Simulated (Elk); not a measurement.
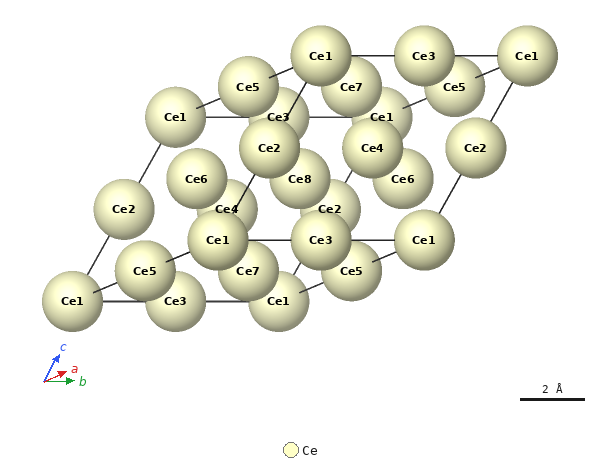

Figure 1. The structure as given in the input (spheres-only view of the cell of the calculation, seen at an oblique angle; atoms are numbered from 1 in the order of the input).

**Single-point calculation of Ce (part 1 of 2)**

Ce (Fm-3m, 8 atoms in the cell), computed with DFT, LDA (Perdew-Wang), all-electron APW+lo, core hole, Dirac cores, scalar-relativistic bands, spin-polarised (Elk 11.2.3 (patched build)).

The structure was built on a prototype by a generator; it need not be a known phase. The run did not end well. It belongs to a series of runs on one base structure; here: hole of 1 electron in 4d5/2 of atom 1 (Ce).

Standard output:
```
┌─────────────────────────────────┐
│ Elk code version 11.2.3 started │
└─────────────────────────────────┘

┌──────────────────┐
│ Current task : 0 │
└──────────────────┘

Warning(gndstate): failed to reach self-consistency after 120 loops

┌──────────────────┐
│ Elk code stopped │
└──────────────────┘
```

INFO.OUT (set-up, first and last loops):
```
┌─────────────────────────┐
│ Elk code version 11.2.3 │
└─────────────────────────┘

All units are atomic (Hartree, Bohr, etc.)

┌─────────────────────────────────────────────────┐
│ Ground-state run starting from atomic densities │
└─────────────────────────────────────────────────┘

Lattice vectors :
   0.000000000       8.949994542       8.949994542
   8.949994542       0.000000000       8.949994542
   8.949994542       8.949994542       0.000000000

Reciprocal lattice vectors :
 -0.3510161530      0.3510161530      0.3510161530
  0.3510161530     -0.3510161530      0.3510161530
  0.3510161530      0.3510161530     -0.3510161530

Unit cell volume      :    1433.832127
Brillouin zone volume :   0.1729980859

Muffin-tin inner radius fraction :   0.1000000000E-01

Nuclei treated as point charges

Species : 1 (Ce_h1)
 parameters loaded from : Ce_h1.in
 name : cerium
 nuclear charge    :   -58.00000000
 electronic charge :    58.00000000
 atomic mass :    255415.8431
 muffin-tin radius :    3.000000000
 number of radial points in muffin-tin :   1049
 inner part over the whole radius :   0.9648254326E-02
 number on inner part of muffin-tin    :    757
 approximate nuclear radius :   0.9281611070E-04
 number of mesh points to nuclear radius :    396
 atomic positions (lattice), magnetic fields (Cartesian) :
  1 :   0.00000000  0.00000000  0.00000000    0.00000000  0.00000000 -0.50000000

Species : 2 (Ce)
 parameters loaded from : Ce.in
 name : cerium
 nuclear charge    :   -58.00000000
 electronic charge :    58.00000000
 atomic mass :    255415.8431
 muffin-tin radius :    3.000000000
 number of radial points in muffin-tin :   1049
 inner part over the whole radius :   0.9648254326E-02
 number on inner part of muffin-tin    :    757
 approximate nuclear radius :   0.9281611070E-04
 number of mesh points to nuclear radius :    396
 atomic positions (lattice), magnetic fields (Cartesian) :
  1 :   0.00000000  0.00000000  0.50000000    0.00000000  0.00000000 -0.50000000
  2 :   0.00000000  0.50000000  0.00000000    0.00000000  0.00000000 -0.50000000
  3 :   0.00000000  0.50000000  0.50000000    0.00000000  0.00000000 -0.50000000
  4 :   0.50000000  0.00000000  0.00000000    0.00000000  0.00000000 -0.50000000
  5 :   0.50000000  0.00000000  0.50000000    0.00000000  0.00000000 -0.50000000
  6 :   0.50000000  0.50000000  0.00000000    0.00000000  0.00000000 -0.50000000
  7 :   0.50000000  0.50000000  0.50000000    0.00000000  0.00000000 -0.50000000

Total number of atoms per unit cell :    8
Total muffin-tin volume :    904.7786842
 ratio of muffin-tin to unit cell volume :   0.6310213500

Spin treatment :
 spin-polarised
 global magnetic field (Cartesian) :    0.000000000       0.000000000       0.000000000
 collinear magnetisation in z-direction

Number of Bravais lattice symmetries :   48
Number of crystal symmetries         :   48
Crystal has inversion symmetry
Real symmetric eigensolver will be used

k-point grid :      5     5     5
k-point offset :    0.000000000       0.000000000       0.000000000
k-point set is reduced with full crystal symmetry group
Total number of k-points :       10

Muffin-tin radius times maximum |G+k| :    7.000000000
 using average radius
Maximum |G+k| for APW functions       :    2.333333333
Maximum (1/2)|G+k|²                   :    2.722222222
Maximum |G| for potential and density :    12.00000000
Constant for pseudocharge density :    9
 order of it for each species :   16  16
 order of it for pair densities of each species (exact exchange by exxq0 0: 16) :   10  10
Radial integration step length :    4

G-vector grid sizes :     49    49    49
Number of G-vectors :    41703

Maximum angular momentum used for
 APW functions            :    8
 outer part of muffin-tin :    6
 inner part of muffin-tin :    3

Total nuclear charge    :   -464.0000000
Total core charge       :    367.0000000
Total valence charge    :    97.00000000
Total excess charge     :    0.000000000
Total electronic charge :    464.0000000

Effective Wigner radius, rₛ :   0.9035743744

Number of empty states         :     96
Total number of valence states :    290
Total number of core states    :    368

Third-order local-orbitals added for an l without core states : T
Total number of local-orbitals :    216

Exchange-correlation functional :      3     0     0
 Perdew-Wang/Ceperley-Alder, Phys. Rev. B 45, 13244 (1992)
 gradient requirement :    0
 local density approximation (LDA)

Smearing type :    3
 Fermi-Dirac
Smearing width :   0.3000000000E-02
Effective electronic temperature (K) :    947.3250744

Mixing type :    3
 Broyden mixing, J. Phys. A: Math. Gen. 17, L317 (1984)

Kohn-Sham potential initialised from atomic data

┌──────────────────────────────┐
│ Self-consistent loop started │
└──────────────────────────────┘

┌─────────────────┐
│ Loop number : 1 │
└─────────────────┘

Energies :
 Fermi                       :     0.28183835478616
 sum of occupied eigenvalues :     -43662.218905904
 electron kinetic            :      75842.843903254
 core electron kinetic       :      75392.559444496
 Coulomb                     :     -145086.78806784
 Coulomb potential           :     -117756.58708211
 nuclear-nuclear             :     -6893.1778426926
 electron-nuclear            :     -158797.23561151
 Hartree                     :      20603.625386361
 Madelung                    :     -86208.494526783
 xc potential                :     -1748.4022402854
 xc effective B-field        :    -0.89388188995323E-02
 external B-field            :      0.0000000000000
 exchange                    :     -1574.0768242170
 correlation                 :     -44.864426864337
 electron entropic           :    -0.75992840065184E-02
 total energy                :     -70862.893014951
 (external B-field energy excluded from total)

Density of states at Fermi energy :    254.6717602
 (states/Hartree/unit cell)

Estimated indirect band gap :   0.2981997524E-02
 from k-point 6 to k-point 9
Estimated direct band gap   :   0.3381757840E-02
 at k-point 9

Charges :
 core                        :    367.0000000
 valence                     :    97.00000000
 interstitial                :    15.11238576
 muffin-tins (core leakage)
  species : 1 (Ce_h1)
   atom 1                    :    55.35706701     (  0.5190825154E-04)
  species : 2 (Ce)
   atom 1                    :    56.21761369     (  0.6844956724E-04)
   atom 2                    :    56.21761369     (  0.6844956724E-04)
   atom 3                    :    56.21761369     (  0.6844956724E-04)
   atom 4                    :    56.21761369     (  0.6844956724E-04)
   atom 5                    :    56.21761369     (  0.6844956724E-04)
   atom 6                    :    56.21761369     (  0.6844956724E-04)
   atom 7                    :    56.22486509     (  0.6846729442E-04)
 total in muffin-tins        :    448.8876142
 total calculated charge     :    463.9965353
 total charge                :    464.0000000
 error                       :   0.3464737709E-02

Moments :
 interstitial                :   0.7321801387
 muffin-tins
  species : 1 (Ce_h1)
   atom 1                    :   0.3650763287
  species : 2 (Ce)
   atom 1                    :   0.2796492750
   atom 2                    :   0.2796492750
   atom 3                    :   0.2796492750
   atom 4                    :   0.2796492750
   atom 5                    :   0.2796492750
   atom 6                    :   0.2796492750
   atom 7                    :   0.2813724662
 total in muffin-tins        :    2.324344445
 total moment                :    3.056524584

┌─────────────────┐
│ Loop number : 2 │
└─────────────────┘

Energies :
 Fermi                       :     0.28211384400881
 sum of occupied eigenvalues :     -43665.736626652
 electron kinetic            :      75849.987142832
 core electron kinetic       :      75397.917797418
 Coulomb                     :     -145090.55109598
 Coulomb potential           :     -117754.83162533
 nuclear-nuclear             :     -6893.1778426926
 electron-nuclear            :     -158806.62498595
 Hartree                     :      20609.251732669
 Madelung                    :     -86213.135283314
 xc potential                :     -1760.8207170710
 xc effective B-field        :    -0.91914455441191E-02
 external B-field            :      0.0000000000000
 exchange                    :     -1574.2544772907
 correlation                 :     -44.868885996257
 electron entropic           :    -0.76695469331477E-02
 total energy                :     -70859.694985979
 (external B-field energy excluded from total)

Density of states at Fermi energy :    256.6873374
 (states/Hartree/unit cell)

Estimated indirect band gap :   0.2520730111E-03
 from k-point 2 to k-point 6
Estimated direct band gap   :   0.1288073173E-02
 at k-point 6

Charges :
 core                        :    367.0000000
 valence                     :    97.00000000
 interstitial                :    15.05280694
 muffin-tins (core leakage)
  species : 1 (Ce_h1)
   atom 1                    :    55.42823250     (  0.5086061262E-04)
  species : 2 (Ce)
   atom 1                    :    56.21666144     (  0.6758773707E-04)
   atom 2                    :    56.21666144     (  0.6758773707E-04)
   atom 3                    :    56.21666144     (  0.6758773707E-04)
   atom 4                    :    56.21666144     (  0.6758773707E-04)
   atom 5                    :    56.21666144     (  0.6758773707E-04)
   atom 6                    :    56.21666144     (  0.6758773707E-04)
   atom 7                    :    56.21899194     (  0.6760570931E-04)
 total in muffin-tins        :    448.9471931
 total calculated charge     :    463.9965249
 total charge                :    464.0000000
 error                       :   0.3475137594E-02

Moments :
 interstitial                :   0.7364122108
 muffin-tins
  species : 1 (Ce_h1)
   atom 1                    :   0.3993179485
  species : 2 (Ce)
   atom 1                    :   0.2810014581
   atom 2                    :   0.2810014581
   atom 3                    :   0.2810014581
   atom 4                    :   0.2810014581
   atom 5                    :   0.2810014581
   atom 6                    :   0.2810014581
   atom 7                    :   0.2825856906
 total in muffin-tins        :    2.367912388
 total moment                :    3.104324599

RMS change in Kohn-Sham potential (target) :    1.359336500     (  0.1000000000E-05)
Absolute change in total energy (target)   :    3.198028971     (  0.1000000000E-04)

[... loops left out ...]

┌───────────────────┐
│ Loop number : 119 │
└───────────────────┘

Energies :
 Fermi                       :     0.35868271609642
 sum of occupied eigenvalues :     -43575.043305263
 electron kinetic            :      76012.604361857
 core electron kinetic       :      75472.564561221
 Coulomb                     :     -145137.93240100
 Coulomb potential           :     -117574.80071607
 nuclear-nuclear             :     -6893.1778426926
 electron-nuclear            :     -159081.89398429
 Hartree                     :      20837.139425988
 Madelung                    :     -86350.532042961
 xc potential                :     -2012.8246015221
 xc effective B-field        :    -0.54072138639890E-01
 external B-field            :      0.0000000000000
 exchange                    :     -1580.6712999419
 correlation                 :     -45.068975709822
 electron entropic           :    -0.30423443842024E-01
 total energy                :     -70751.098738236
 (external B-field energy excluded from total)

Density of states at Fermi energy :    1033.867416
 (states/Hartree/unit cell)

Estimated indirect band gap :   0.4152236477E-04
 from k-point 7 to k-point 7
Estimated direct band gap   :   0.4152236477E-04
 at k-point 7

Charges :
 core                        :    367.0000000
 valence                     :    97.00000000
 interstitial                :    12.40989258
 muffin-tins (core leakage)
  species : 1 (Ce_h1)
   atom 1                    :    50.76130123     (  0.5831034615E-03)
  species : 2 (Ce)
   atom 1                    :    57.74572991     (  0.4685013848E-04)
   atom 2                    :    57.74572991     (  0.4685013848E-04)
   atom 3                    :    57.74572991     (  0.4685013848E-04)
   atom 4                    :    57.74572991     (  0.4685013848E-04)
   atom 5                    :    57.74572991     (  0.4685013848E-04)
   atom 6                    :    57.74572991     (  0.4685013848E-04)
   atom 7                    :    54.35442673     (  0.1824585731E-03)
 total in muffin-tins        :    451.5901074
 total calculated charge     :    463.9957734
 total charge                :    464.0000000
 error                       :   0.4226567790E-02
```

Run time: the Elk run behind this (8 atoms in its input) lasted 14 min of wall time on 2 threads of Arm Neoverse V2. Launch command: `OMP_NUM_THREADS=2 elk`. The host was shared, so the time is rough.
